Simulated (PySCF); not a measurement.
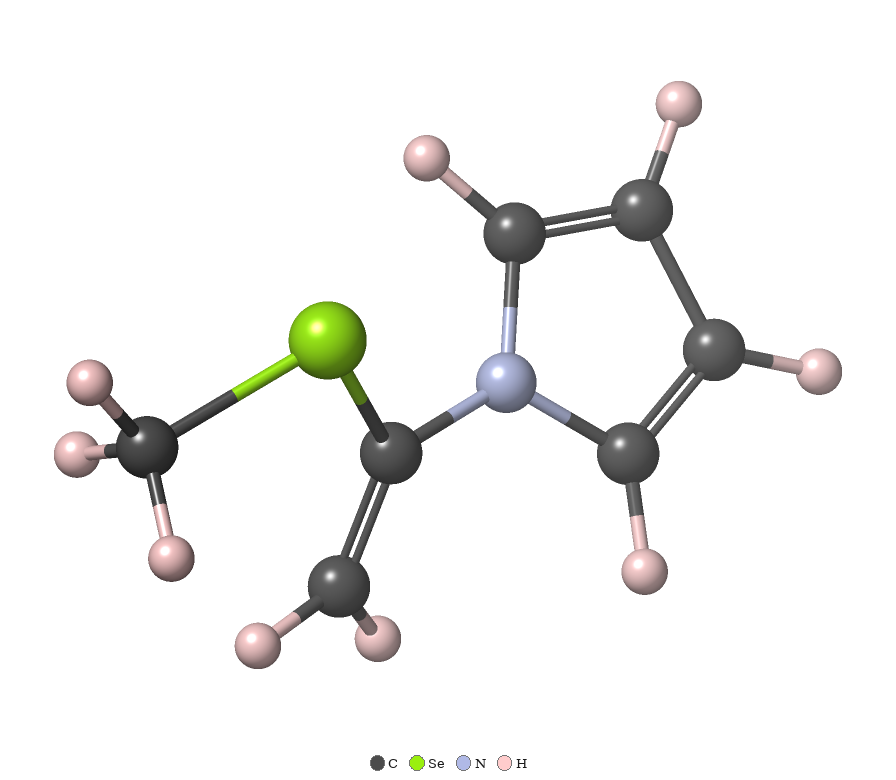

The picture shows a molecular structure as a ball-and-stick model. Multiple sticks mark multiple bonds (one Kekulé form).

**Count the atoms of each element.**

C₇H₉NSe, 18 atoms: 7 carbon, 9 hydrogen, 1 nitrogen and 1 selenium.

**What is its SMILES?**

C=C([Se]C)n1cccc1

**Does it have rings?**

Independent rings (smallest set): 1 of 5 members, 1 of them aromatic.

**Which point group does it belong to?**

C1.

More results for the same structure follow; atom numbers are the same in all pictures, views and colours differ. The geometry was computed by an optimisation with PBE0-D3(BJ)/def2-SVP. No frequency run is at hand to confirm it as a minimum.

### Shape

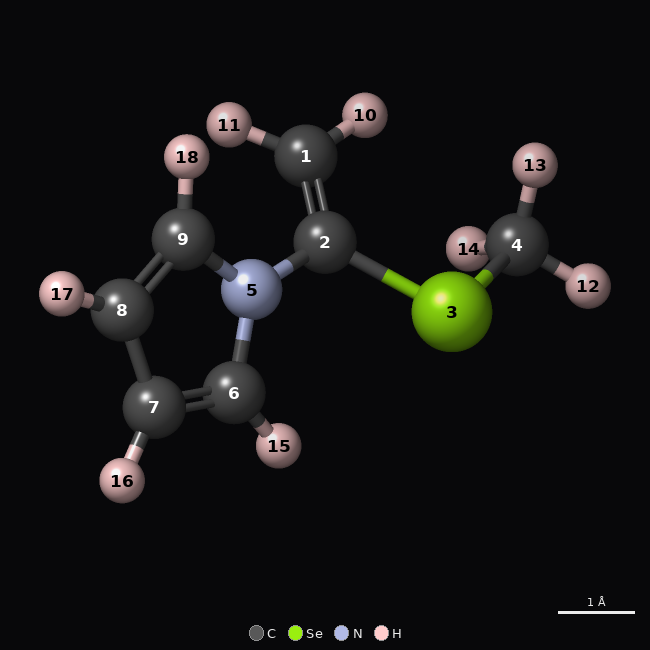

Atoms carry their numbers in the input. No frequency run is at hand to confirm it as a minimum.

Which atoms are bonded, and how long are the bonds? Leave out bonds to hydrogen.

```tsv
bond	length (Å)	order
C1–C2	1.340	double
C2–Se3	1.907	single
C2–N5	1.405	single
Se3–C4	1.934	single
N5–C6	1.380	aromatic
N5–C9	1.378	aromatic
C6–C7	1.374	aromatic
C7–C8	1.424	aromatic
C8–C9	1.374	aromatic
```

### Dipole moment

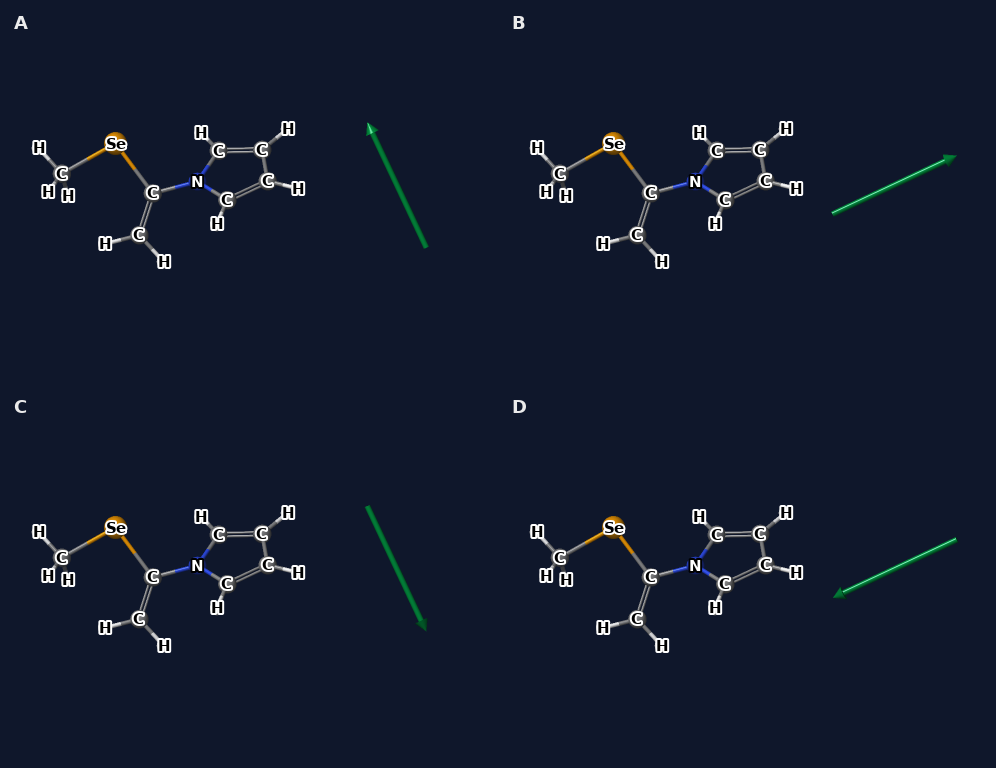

The same molecule four times, each with an arrow. No frequency run is at hand to confirm it as a minimum. Properties computed with PBE0/pcSseg-1 in methanol (IEF-PCM) (PySCF 2.14.0).

**Which arrow points along the dipole moment, from the negative to the positive end?**

D. The dipole moment is 3.30 D.

### Ring current

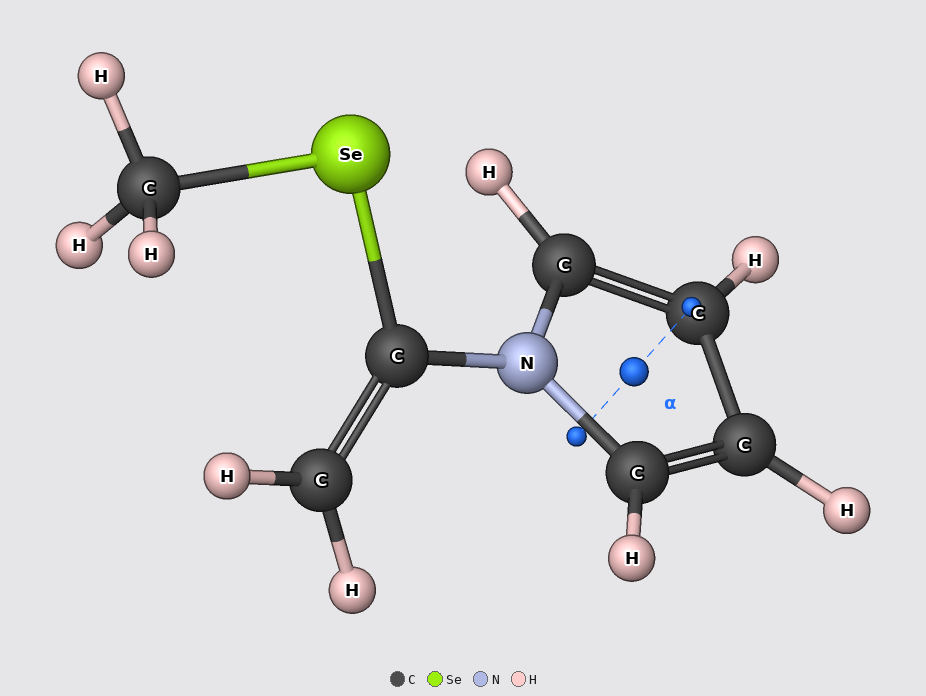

The small points mark where nucleus-independent chemical shifts (NICS) were computed: at the centre of each lettered ring and 1 Å above and below it. No frequency run is at hand to confirm it as a minimum. Method: GIAO PBE0/pcSseg-1 NMR shielding, non-relativistic, IEF-PCM tetrahydrofuran (PySCF 2.14.0).

Give NICS(0), NICS(1) and the out-of-plane component NICS(1)zz for each ring (means of the two sides).

```json
{"ring": "α", "members": "C4N", "NICS(0)": "−12.8", "NICS(1)": "−10.6", "NICS(1)zz": "−27.1"}
```

Values in ppm.

**What do the values say about the ring currents?**

Ring α: diatropic, as in an aromatic ring. NICS is one index among several.

### Charges

The questions are on Mulliken charges. No frequency run is at hand to confirm it as a minimum. Properties computed with PBE0/pcSseg-1 in methanol (IEF-PCM) (PySCF 2.14.0).

List the Mulliken charges.

| atom | value (e) |
| --- | --- |
| C1 | −0.14 |
| C2 | 0.00 |
| Se3 | −0.04 |
| C4 | −0.37 |
| N5 | −0.63 |
| C6 | 0.14 |
| C7 | −0.20 |
| C8 | −0.20 |
| C9 | 0.15 |
| H10 | 0.14 |
| H11 | 0.15 |
| H12 | 0.18 |
| H13 | 0.17 |
| H14 | 0.17 |
| H15 | 0.14 |
| H16 | 0.10 |
| H17 | 0.10 |
| H18 | 0.13 |

Mulliken values depend strongly on the basis set and can even reverse the polarity of a bond.

Wall time of the runs with 18 atoms in the input: PBE0/pcSseg-1 NMR shielding (2 runs), 1.9 to 2.3 min each; PBE0-D3(BJ)/def2-SVP geometry optimisation, 10 min. They ran on one thread (processor not recorded). This isn't a like-for-like benchmark.
